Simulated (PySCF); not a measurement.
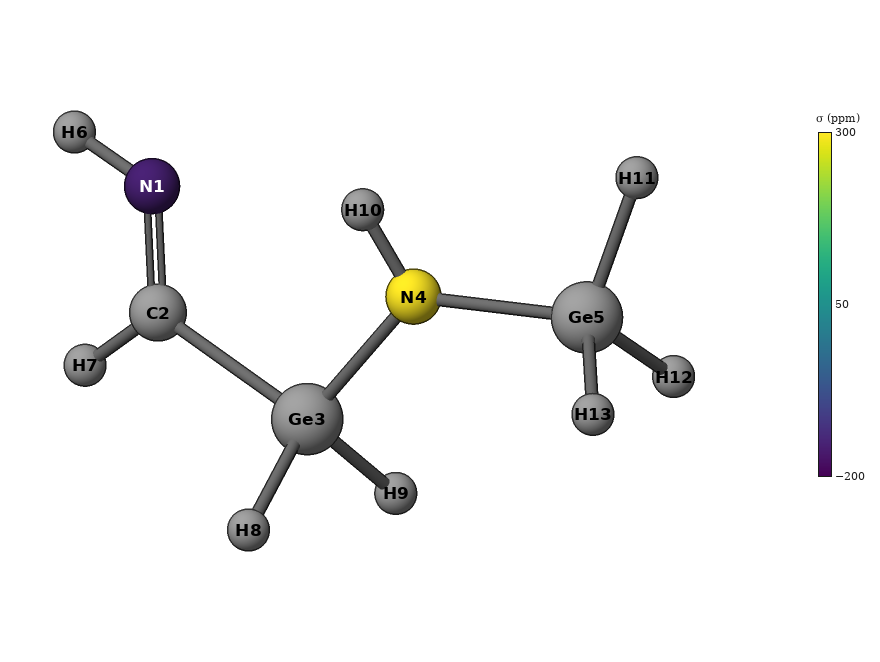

Atoms are coloured by their isotropic NMR shieldings (N only, the others grey). Geometry: an image of a reaction path computed with GFN2-xTB, not a minimum. Level of theory: GIAO PBE0/pcSseg-1 NMR shielding, non-relativistic, gas phase (PySCF 2.14.0).

List the isotropic NMR shieldings of the N atoms.

| atom | σ (ppm) |
| --- | --- |
| N1 | −154.2 |
| N4 | 298.3 |

Cost: the PBE0/pcSseg-1 NMR shielding run behind this (13 atoms in its input) took 20 s (wall time) on one thread of Intel Xeon Platinum 8488C, with a peak memory of 0.9 GiB. The host was shared, so the time is rough.
